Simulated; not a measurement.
# F on the Hf(0001) surface

F atoms on one face of a Hf(0001) slab of four planes, one for every nine atoms of the outermost plane. The atoms were relaxed with PBE. Deeper planes are drawn paler.

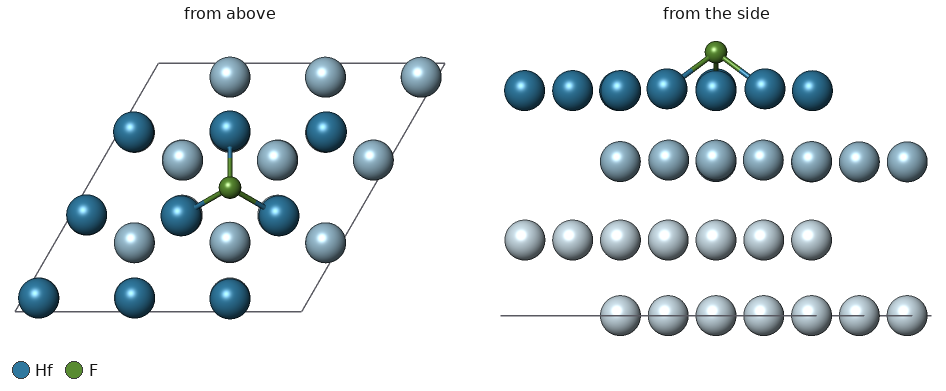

Each F sits in a hollow between three atoms, 1.27 Å above the outermost plane of Hf, with F–Hf distances of 2.26 Å. No atom of the second plane lies below it, which makes it the fcc hollow. Whether another site would be lower in energy isn't told by this run.

Run time: 28 min on 4 threads of Arm Neoverse V1, shared host (relaxation of atoms, PBE, Hf36F, 37 atoms, k-mesh 4×4×1, cutoff 420 eV).
